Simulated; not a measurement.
# Molecular dynamics of C2H8SSi (part 1 of 5)

- system: C2H8SSi
- method: RKS B3LYP/def2-SVP

It belongs to a series of runs on one base structure; here: dynamics from the highest image of the converged band. Figures and captions count atoms from 1; the log counts them from 0 in places.

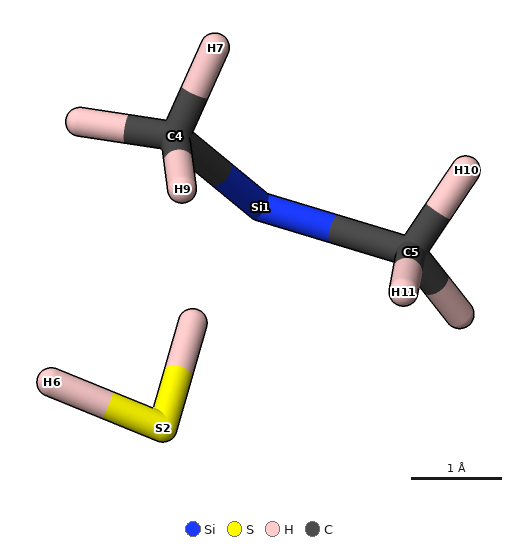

**Figure 1.** The input geometry (stick view, seen at a tilt; atoms are numbered from 1 in the order of the input).

**Key numbers**

- outcome: finished
- mean temperature over the second half: 1168 K
- trajectory: 200 steps, 100 fs
- ensemble: nve
- temperature in the input: 100.0 K
- time step: 0.5 fs
- potential energy (last step): −20911.2388 eV
- mean-field energy (last step): −20911.2388 eV
- largest force (length of the vector) (last step): 3.434 eV/Å
- hardware: 2 threads of Intel Xeon (Sapphire Rapids), 16 GiB of memory available, shared host
- wall time: 6 min (CPU time 12 min)
- peak memory: 0.24 GiB

**Notes**

So short a trajectory is not equilibrated.

**Input**
```yaml
crystal:
  periodic: [false, false, false]
  atoms:
    - { symbol: Si, position_ang: [-0.352037, -0.352133, 0.726559] }
    - { symbol: S, position_ang: [1.377758, -1.91736, -0.654644] }
    - { symbol: H, position_ang: [0.507465, -1.854475, 0.64243] }
    - { symbol: C, position_ang: [0.676272, 1.255584, 0.705793] }
    - { symbol: C, position_ang: [-1.599248, -0.158195, -0.702472] }
    - { symbol: H, position_ang: [2.432297, -1.468193, 0.064975] }
    - { symbol: H, position_ang: [0.037354, 2.065521, 1.102927] }
    - { symbol: H, position_ang: [1.564307, 1.194747, 1.353976] }
    - { symbol: H, position_ang: [0.990836, 1.545296, -0.310303] }
    - { symbol: H, position_ang: [-2.400412, 0.518588, -0.353007] }
    - { symbol: H, position_ang: [-1.157739, 0.285132, -1.609673] }
    - { symbol: H, position_ang: [-2.076953, -1.114508, -0.966563] }
basis:
  gaussian: { orbitals: def2-SVP }
hamiltonian:
  xc: b3lyp
md:
  timestep: 0.5
  n_steps: 200
  ensemble: nve
  temperature: 100.0
  initial_velocities: maxwell_boltzmann
  seed: 10074
```

Launch command:
```bash
dft run input.yaml --threads 2 --pin off --max-ram 3072MiB --backend cpu --events-out ev --progress --plain --runs-dir out
```

**Log**
```
Engine: dft, x86_64-unknown-linux-gnu
Functional definition: B3LYP
  parameter a0 = 0.2
  parameter ax = 0.72
  parameter ac = 0.81
  exchange = (1 - a0 - ax)*slater_x + ax*b88_x + a0*exact_x
  correlation = (1 - ac)*vwn_rpa_c + ac*lyp_c
1114 factors; integrals over basis functions are off by at most 4.1e-4 eV
mean field evaluation 1: about -20900.2068 eV, gradient 6.2e1 eV
mean field evaluation 2: about -20893.1635 eV, gradient 7.6e1 eV
mean field evaluation 4: about -20909.6925 eV, gradient 6.0e0 eV
mean field evaluation 8: about -20909.8402 eV, gradient 4.9e-2 eV
mean field evaluation 16: about -20909.8402 eV, gradient 1.5e-5 eV
mean field -20909.84020159 eV, -768.4224542096 hartree, gradient 1.5e-5 eV, S^2 0.000000; 0 other end points of the search recorded, 0 dependent functions left out
the calculation of the forces begins
reference -20909.84044702 eV, -768.4224632291 hartree; 25, 25 occupied and 79, 79 virtual orbitals, 1114 factors
md step     0: t =     0.00 fs  T =   100.0 K  F+E_penalty+E_count = -20909.84020159 eV  E_kin = 0.129260 eV  conserved = -20909.71094159 eV  (27 SCF iters)
these checks for a lower state are left out or cut short: starts, cluster_reference, orbital_swaps, neighbouring_geometries, increment
1114 factors; integrals over basis functions are off by at most 4.1e-4 eV
mean field -20909.83829877 eV, -768.4223842824 hartree, gradient 6.4e-5 eV, S^2 0.000000; 0 other end points of the search recorded, 0 dependent functions left out
the calculation of the forces begins
reference -20909.83854425 eV, -768.4223933035 hartree; 25, 25 occupied and 79, 79 virtual orbitals, 1114 factors
md step     1: t =     0.50 fs  T =    98.5 K  F+E_penalty+E_count = -20909.83829877 eV  E_kin = 0.127379 eV  conserved = -20909.71091933 eV  (27 SCF iters)
[... from here on the SCF iterations and repeated set-up lines of each step are left out, up to the last step ...]
md step     2: t =     1.00 fs  T =    94.4 K  F+E_penalty+E_count = -20909.83284999 eV  E_kin = 0.121992 eV  conserved = -20909.71085768 eV  (27 SCF iters)
md step     3: t =     1.50 fs  T =    88.2 K  F+E_penalty+E_count = -20909.82483395 eV  E_kin = 0.114063 eV  conserved = -20909.71077097 eV  (25 SCF iters)
md step     4: t =     2.00 fs  T =    81.2 K  F+E_penalty+E_count = -20909.81561462 eV  E_kin = 0.104933 eV  conserved = -20909.71068185 eV  (24 SCF iters)
md step     5: t =     2.50 fs  T =    74.3 K  F+E_penalty+E_count = -20909.80659298 eV  E_kin = 0.095980 eV  conserved = -20909.71061286 eV  (25 SCF iters)
md step     6: t =     3.00 fs  T =    68.3 K  F+E_penalty+E_count = -20909.79885917 eV  E_kin = 0.088280 eV  conserved = -20909.71057931 eV  (25 SCF iters)
md step     7: t =     3.50 fs  T =    63.7 K  F+E_penalty+E_count = -20909.79295129 eV  E_kin = 0.082366 eV  conserved = -20909.71058507 eV  (25 SCF iters)
md step     8: t =     4.00 fs  T =    60.5 K  F+E_penalty+E_count = -20909.78879534 eV  E_kin = 0.078174 eV  conserved = -20909.71062119 eV  (25 SCF iters)
md step     9: t =     4.50 fs  T =    58.2 K  F+E_penalty+E_count = -20909.78584243 eV  E_kin = 0.075173 eV  conserved = -20909.71066964 eV  (25 SCF iters)
md step    10: t =     5.00 fs  T =    56.2 K  F+E_penalty+E_count = -20909.78334724 eV  E_kin = 0.072637 eV  conserved = -20909.71071003 eV  (25 SCF iters)
md step    11: t =     5.50 fs  T =    54.1 K  F+E_penalty+E_count = -20909.78068539 eV  E_kin = 0.069959 eV  conserved = -20909.71072623 eV  (25 SCF iters)
md step    12: t =     6.00 fs  T =    51.7 K  F+E_penalty+E_count = -20909.77760211 eV  E_kin = 0.066890 eV  conserved = -20909.71071222 eV  (25 SCF iters)
md step    13: t =     6.50 fs  T =    49.2 K  F+E_penalty+E_count = -20909.77431180 eV  E_kin = 0.063639 eV  conserved = -20909.71067264 eV  (25 SCF iters)
md step    14: t =     7.00 fs  T =    47.0 K  F+E_penalty+E_count = -20909.77142691 eV  E_kin = 0.060806 eV  conserved = -20909.71062117 eV  (25 SCF iters)
md step    15: t =     7.50 fs  T =    45.8 K  F+E_penalty+E_count = -20909.76974582 eV  E_kin = 0.059170 eV  conserved = -20909.71057567 eV  (25 SCF iters)
md step    16: t =     8.00 fs  T =    46.0 K  F+E_penalty+E_count = -20909.76997490 eV  E_kin = 0.059423 eV  conserved = -20909.71055220 eV  (24 SCF iters)
md step    17: t =     8.50 fs  T =    47.9 K  F+E_penalty+E_count = -20909.77247810 eV  E_kin = 0.061918 eV  conserved = -20909.71055979 eV  (24 SCF iters)
md step    18: t =     9.00 fs  T =    51.5 K  F+E_penalty+E_count = -20909.77713447 eV  E_kin = 0.066536 eV  conserved = -20909.71059811 eV  (24 SCF iters)
md step    19: t =     9.50 fs  T =    56.2 K  F+E_penalty+E_count = -20909.78334193 eV  E_kin = 0.072684 eV  conserved = -20909.71065833 eV  (23 SCF iters)
md step    20: t =    10.00 fs  T =    61.4 K  F+E_penalty+E_count = -20909.79015334 eV  E_kin = 0.079427 eV  conserved = -20909.71072682 eV  (25 SCF iters)
md step    21: t =    10.50 fs  T =    66.3 K  F+E_penalty+E_count = -20909.79648868 eV  E_kin = 0.085699 eV  conserved = -20909.71078976 eV  (28 SCF iters)
md step    22: t =    11.00 fs  T =    70.0 K  F+E_penalty+E_count = -20909.80135382 eV  E_kin = 0.090517 eV  conserved = -20909.71083645 eV  (25 SCF iters)
md step    23: t =    11.50 fs  T =    72.1 K  F+E_penalty+E_count = -20909.80401183 eV  E_kin = 0.093151 eV  conserved = -20909.71086097 eV  (25 SCF iters)
md step    24: t =    12.00 fs  T =    72.1 K  F+E_penalty+E_count = -20909.80408115 eV  E_kin = 0.093220 eV  conserved = -20909.71086155 eV  (25 SCF iters)
md step    25: t =    12.50 fs  T =    70.2 K  F+E_penalty+E_count = -20909.80156365 eV  E_kin = 0.090724 eV  conserved = -20909.71084011 eV  (24 SCF iters)
md step    26: t =    13.00 fs  T =    66.5 K  F+E_penalty+E_count = -20909.79681476 eV  E_kin = 0.086014 eV  conserved = -20909.71080095 eV  (25 SCF iters)
md step    27: t =    13.50 fs  T =    61.7 K  F+E_penalty+E_count = -20909.79047054 eV  E_kin = 0.079720 eV  conserved = -20909.71075086 eV  (25 SCF iters)
md step    28: t =    14.00 fs  T =    56.2 K  F+E_penalty+E_count = -20909.78333708 eV  E_kin = 0.072639 eV  conserved = -20909.71069823 eV  (25 SCF iters)
md step    29: t =    14.50 fs  T =    50.7 K  F+E_penalty+E_count = -20909.77625200 eV  E_kin = 0.065599 eV  conserved = -20909.71065268 eV  (24 SCF iters)
md step    30: t =    15.00 fs  T =    45.9 K  F+E_penalty+E_count = -20909.76993506 eV  E_kin = 0.059313 eV  conserved = -20909.71062220 eV  (24 SCF iters)
md step    31: t =    15.50 fs  T =    42.0 K  F+E_penalty+E_count = -20909.76486633 eV  E_kin = 0.054256 eV  conserved = -20909.71061012 eV  (24 SCF iters)
md step    32: t =    16.00 fs  T =    39.2 K  F+E_penalty+E_count = -20909.76123546 eV  E_kin = 0.050621 eV  conserved = -20909.71061417 eV  (24 SCF iters)
md step    33: t =    16.50 fs  T =    37.4 K  F+E_penalty+E_count = -20909.75898350 eV  E_kin = 0.048357 eV  conserved = -20909.71062619 eV  (25 SCF iters)
md step    34: t =    17.00 fs  T =    36.6 K  F+E_penalty+E_count = -20909.75792573 eV  E_kin = 0.047289 eV  conserved = -20909.71063669 eV  (25 SCF iters)
md step    35: t =    17.50 fs  T =    36.6 K  F+E_penalty+E_count = -20909.75789563 eV  E_kin = 0.047256 eV  conserved = -20909.71063929 eV  (25 SCF iters)
md step    36: t =    18.00 fs  T =    37.3 K  F+E_penalty+E_count = -20909.75884201 eV  E_kin = 0.048209 eV  conserved = -20909.71063329 eV  (25 SCF iters)
md step    37: t =    18.50 fs  T =    38.8 K  F+E_penalty+E_count = -20909.76083805 eV  E_kin = 0.050214 eV  conserved = -20909.71062404 eV  (25 SCF iters)
md step    38: t =    19.00 fs  T =    41.3 K  F+E_penalty+E_count = -20909.76400698 eV  E_kin = 0.053389 eV  conserved = -20909.71061836 eV  (25 SCF iters)
md step    39: t =    19.50 fs  T =    44.7 K  F+E_penalty+E_count = -20909.76841964 eV  E_kin = 0.057799 eV  conserved = -20909.71062104 eV  (25 SCF iters)
md step    40: t =    20.00 fs  T =    49.0 K  F+E_penalty+E_count = -20909.77402200 eV  E_kin = 0.063390 eV  conserved = -20909.71063249 eV  (24 SCF iters)
md step    41: t =    20.50 fs  T =    54.1 K  F+E_penalty+E_count = -20909.78062789 eV  E_kin = 0.069978 eV  conserved = -20909.71064944 eV  (25 SCF iters)
md step    42: t =    21.00 fs  T =    59.8 K  F+E_penalty+E_count = -20909.78796788 eV  E_kin = 0.077300 eV  conserved = -20909.71066748 eV  (25 SCF iters)
md step    43: t =    21.50 fs  T =    65.8 K  F+E_penalty+E_count = -20909.79575554 eV  E_kin = 0.085072 eV  conserved = -20909.71068385 eV  (25 SCF iters)
md step    44: t =    22.00 fs  T =    72.0 K  F+E_penalty+E_count = -20909.80372831 eV  E_kin = 0.093029 eV  conserved = -20909.71069917 eV  (29 SCF iters)
md step    45: t =    22.50 fs  T =    78.1 K  F+E_penalty+E_count = -20909.81164054 eV  E_kin = 0.100924 eV  conserved = -20909.71071655 eV  (25 SCF iters)
md step    46: t =    23.00 fs  T =    83.9 K  F+E_penalty+E_count = -20909.81921840 eV  E_kin = 0.108479 eV  conserved = -20909.71073946 eV  (24 SCF iters)
md step    47: t =    23.50 fs  T =    89.2 K  F+E_penalty+E_count = -20909.82610896 eV  E_kin = 0.115340 eV  conserved = -20909.71076910 eV  (25 SCF iters)
md step    48: t =    24.00 fs  T =    93.7 K  F+E_penalty+E_count = -20909.83186465 eV  E_kin = 0.121062 eV  conserved = -20909.71080256 eV  (25 SCF iters)
md step    49: t =    24.50 fs  T =    96.8 K  F+E_penalty+E_count = -20909.83599203 eV  E_kin = 0.125160 eV  conserved = -20909.71083212 eV  (27 SCF iters)
md step    50: t =    25.00 fs  T =    98.4 K  F+E_penalty+E_count = -20909.83807177 eV  E_kin = 0.127225 eV  conserved = -20909.71084711 eV  (26 SCF iters)
md step    51: t =    25.50 fs  T =    98.3 K  F+E_penalty+E_count = -20909.83792329 eV  E_kin = 0.127086 eV  conserved = -20909.71083701 eV  (27 SCF iters)
md step    52: t =    26.00 fs  T =    96.7 K  F+E_penalty+E_count = -20909.83576404 eV  E_kin = 0.124968 eV  conserved = -20909.71079562 eV  (27 SCF iters)
md step    53: t =    26.50 fs  T =    94.1 K  F+E_penalty+E_count = -20909.83230193 eV  E_kin = 0.121578 eV  conserved = -20909.71072396 eV  (27 SCF iters)
md step    54: t =    27.00 fs  T =    91.4 K  F+E_penalty+E_count = -20909.82871305 eV  E_kin = 0.118081 eV  conserved = -20909.71063178 eV  (27 SCF iters)
md step    55: t =    27.50 fs  T =    89.7 K  F+E_penalty+E_count = -20909.82648739 eV  E_kin = 0.115952 eV  conserved = -20909.71053498 eV  (25 SCF iters)
md step    56: t =    28.00 fs  T =    90.3 K  F+E_penalty+E_count = -20909.82717402 eV  E_kin = 0.116722 eV  conserved = -20909.71045240 eV  (25 SCF iters)
md step    57: t =    28.50 fs  T =    94.1 K  F+E_penalty+E_count = -20909.83208823 eV  E_kin = 0.121688 eV  conserved = -20909.71040011 eV  (25 SCF iters)
md step    58: t =    29.00 fs  T =   101.9 K  F+E_penalty+E_count = -20909.84206248 eV  E_kin = 0.131676 eV  conserved = -20909.71038625 eV  (26 SCF iters)
md step    59: t =    29.50 fs  T =   113.6 K  F+E_penalty+E_count = -20909.85731380 eV  E_kin = 0.146903 eV  conserved = -20909.71041125 eV  (27 SCF iters)
md step    60: t =    30.00 fs  T =   129.2 K  F+E_penalty+E_count = -20909.87745406 eV  E_kin = 0.166990 eV  conserved = -20909.71046454 eV  (26 SCF iters)
md step    61: t =    30.50 fs  T =   147.9 K  F+E_penalty+E_count = -20909.90165030 eV  E_kin = 0.191120 eV  conserved = -20909.71053043 eV  (27 SCF iters)
md step    62: t =    31.00 fs  T =   168.9 K  F+E_penalty+E_count = -20909.92887970 eV  E_kin = 0.218289 eV  conserved = -20909.71059067 eV  (27 SCF iters)
md step    63: t =    31.50 fs  T =   191.5 K  F+E_penalty+E_count = -20909.95821749 eV  E_kin = 0.247587 eV  conserved = -20909.71063050 eV  (27 SCF iters)
md step    64: t =    32.00 fs  T =   215.4 K  F+E_penalty+E_count = -20909.98907760 eV  E_kin = 0.278436 eV  conserved = -20909.71064131 eV  (27 SCF iters)
md step    65: t =    32.50 fs  T =   240.4 K  F+E_penalty+E_count = -20910.02135160 eV  E_kin = 0.310728 eV  conserved = -20909.71062338 eV  (26 SCF iters)
md step    66: t =    33.00 fs  T =   266.8 K  F+E_penalty+E_count = -20910.05541393 eV  E_kin = 0.344831 eV  conserved = -20909.71058245 eV  (26 SCF iters)
md step    67: t =    33.50 fs  T =   295.1 K  F+E_penalty+E_count = -20910.09201538 eV  E_kin = 0.381484 eV  conserved = -20909.71053163 eV  (28 SCF iters)
md step    68: t =    34.00 fs  T =   326.2 K  F+E_penalty+E_count = -20910.13209088 eV  E_kin = 0.421607 eV  conserved = -20909.71048399 eV  (25 SCF iters)
md step    69: t =    34.50 fs  T =   360.6 K  F+E_penalty+E_count = -20910.17655243 eV  E_kin = 0.466102 eV  conserved = -20909.71045053 eV  (26 SCF iters)
md step    70: t =    35.00 fs  T =   398.9 K  F+E_penalty+E_count = -20910.22611590 eV  E_kin = 0.515679 eV  conserved = -20909.71043731 eV  (26 SCF iters)
md step    71: t =    35.50 fs  T =   441.6 K  F+E_penalty+E_count = -20910.28120493 eV  E_kin = 0.570760 eV  conserved = -20909.71044459 eV  (26 SCF iters)
md step    72: t =    36.00 fs  T =   488.5 K  F+E_penalty+E_count = -20910.34194748 eV  E_kin = 0.631479 eV  conserved = -20909.71046813 eV  (26 SCF iters)
md step    73: t =    36.50 fs  T =   539.8 K  F+E_penalty+E_count = -20910.40825223 eV  E_kin = 0.697752 eV  conserved = -20909.71049977 eV  (26 SCF iters)
md step    74: t =    37.00 fs  T =   595.2 K  F+E_penalty+E_count = -20910.47993826 eV  E_kin = 0.769407 eV  conserved = -20909.71053105 eV  (26 SCF iters)
md step    75: t =    37.50 fs  T =   654.7 K  F+E_penalty+E_count = -20910.55687071 eV  E_kin = 0.846314 eV  conserved = -20909.71055628 eV  (25 SCF iters)
md step    76: t =    38.00 fs  T =   718.3 K  F+E_penalty+E_count = -20910.63904963 eV  E_kin = 0.928474 eV  conserved = -20909.71057583 eV  (26 SCF iters)
md step    77: t =    38.50 fs  T =   786.0 K  F+E_penalty+E_count = -20910.72660154 eV  E_kin = 1.016004 eV  conserved = -20909.71059800 eV  (25 SCF iters)
md step    78: t =    39.00 fs  T =   858.0 K  F+E_penalty+E_count = -20910.81964536 eV  E_kin = 1.109008 eV  conserved = -20909.71063779 eV  (25 SCF iters)
md step    79: t =    39.50 fs  T =   934.0 K  F+E_penalty+E_count = -20910.91804493 eV  E_kin = 1.207330 eV  conserved = -20909.71071489 eV  (25 SCF iters)
md step    80: t =    40.00 fs  T =  1013.7 K  F+E_penalty+E_count = -20911.02110127 eV  E_kin = 1.310256 eV  conserved = -20909.71084533 eV  (25 SCF iters)
md step    81: t =    40.50 fs  T =  1095.7 K  F+E_penalty+E_count = -20911.12729542 eV  E_kin = 1.416259 eV  conserved = -20909.71103594 eV  (25 SCF iters)
md step    82: t =    41.00 fs  T =  1178.2 K  F+E_penalty+E_count = -20911.23418542 eV  E_kin = 1.522907 eV  conserved = -20909.71127824 eV  (25 SCF iters)
md step    83: t =    41.50 fs  T =  1258.7 K  F+E_penalty+E_count = -20911.33853560 eV  E_kin = 1.626986 eV  conserved = -20909.71154950 eV  (25 SCF iters)
md step    84: t =    42.00 fs  T =  1334.4 K  F+E_penalty+E_count = -20911.43666684 eV  E_kin = 1.724848 eV  conserved = -20909.71181835 eV  (26 SCF iters)
md step    85: t =    42.50 fs  T =  1402.5 K  F+E_penalty+E_count = -20911.52493716 eV  E_kin = 1.812883 eV  conserved = -20909.71205372 eV  (25 SCF iters)
md step    86: t =    43.00 fs  T =  1460.6 K  F+E_penalty+E_count = -20911.60021809 eV  E_kin = 1.887986 eV  conserved = -20909.71223209 eV  (25 SCF iters)
md step    87: t =    43.50 fs  T =  1507.0 K  F+E_penalty+E_count = -20911.66024912 eV  E_kin = 1.947907 eV  conserved = -20909.71234231 eV  (26 SCF iters)
md step    88: t =    44.00 fs  T =  1540.6 K  F+E_penalty+E_count = -20911.70379860 eV  E_kin = 1.991412 eV  conserved = -20909.71238675 eV  (25 SCF iters)
md step    89: t =    44.50 fs  T =  1561.4 K  F+E_penalty+E_count = -20911.73062402 eV  E_kin = 2.018249 eV  conserved = -20909.71237509 eV  (25 SCF iters)
md step    90: t =    45.00 fs  T =  1569.7 K  F+E_penalty+E_count = -20911.74129839 eV  E_kin = 2.028976 eV  conserved = -20909.71232244 eV  (26 SCF iters)
md step    91: t =    45.50 fs  T =  1566.4 K  F+E_penalty+E_count = -20911.73696959 eV  E_kin = 2.024727 eV  conserved = -20909.71224257 eV  (25 SCF iters)
md step    92: t =    46.00 fs  T =  1552.7 K  F+E_penalty+E_count = -20911.71913097 eV  E_kin = 2.006983 eV  conserved = -20909.71214790 eV  (25 SCF iters)
md step    93: t =    46.50 fs  T =  1529.8 K  F+E_penalty+E_count = -20911.68943492 eV  E_kin = 1.977389 eV  conserved = -20909.71204564 eV  (25 SCF iters)
md step    94: t =    47.00 fs  T =  1499.0 K  F+E_penalty+E_count = -20911.64957962 eV  E_kin = 1.937640 eV  conserved = -20909.71193945 eV  (25 SCF iters)
md step    95: t =    47.50 fs  T =  1461.7 K  F+E_penalty+E_count = -20911.60126145 eV  E_kin = 1.889432 eV  conserved = -20909.71182941 eV  (25 SCF iters)
md step    96: t =    48.00 fs  T =  1419.2 K  F+E_penalty+E_count = -20911.54617901 eV  E_kin = 1.834463 eV  conserved = -20909.71171620 eV  (25 SCF iters)
md step    97: t =    48.50 fs  T =  1372.8 K  F+E_penalty+E_count = -20911.48604801 eV  E_kin = 1.774449 eV  conserved = -20909.71159903 eV  (25 SCF iters)
md step    98: t =    49.00 fs  T =  1323.8 K  F+E_penalty+E_count = -20911.42261870 eV  E_kin = 1.711140 eV  conserved = -20909.71147916 eV  (25 SCF iters)
md step    99: t =    49.50 fs  T =  1273.6 K  F+E_penalty+E_count = -20911.35766881 eV  E_kin = 1.646310 eV  conserved = -20909.71135918 eV  (26 SCF iters)
md step   100: t =    50.00 fs  T =  1223.7 K  F+E_penalty+E_count = -20911.29296945 eV  E_kin = 1.581725 eV  conserved = -20909.71124403 eV  (25 SCF iters)
md step   101: t =    50.50 fs  T =  1175.2 K  F+E_penalty+E_count = -20911.23022042 eV  E_kin = 1.519082 eV  conserved = -20909.71113881 eV  (25 SCF iters)
md step   102: t =    51.00 fs  T =  1129.4 K  F+E_penalty+E_count = -20911.17097162 eV  E_kin = 1.459923 eV  conserved = -20909.71104875 eV  (25 SCF iters)
md step   103: t =    51.50 fs  T =  1087.4 K  F+E_penalty+E_count = -20911.11654185 eV  E_kin = 1.405563 eV  conserved = -20909.71097853 eV  (25 SCF iters)
md step   104: t =    52.00 fs  T =  1049.8 K  F+E_penalty+E_count = -20911.06794300 eV  E_kin = 1.357010 eV  conserved = -20909.71093288 eV  (24 SCF iters)
md step   105: t =    52.50 fs  T =  1017.2 K  F+E_penalty+E_count = -20911.02581167 eV  E_kin = 1.314897 eV  conserved = -20909.71091496 eV  (25 SCF iters)
md step   106: t =    53.00 fs  T =   989.8 K  F+E_penalty+E_count = -20910.99035924 eV  E_kin = 1.279432 eV  conserved = -20909.71092688 eV  (25 SCF iters)
md step   107: t =    53.50 fs  T =   967.3 K  F+E_penalty+E_count = -20910.96134719 eV  E_kin = 1.250379 eV  conserved = -20909.71096805 eV  (24 SCF iters)
md step   108: t =    54.00 fs  T =   949.3 K  F+E_penalty+E_count = -20910.93810618 eV  E_kin = 1.227072 eV  conserved = -20909.71103467 eV  (24 SCF iters)
```
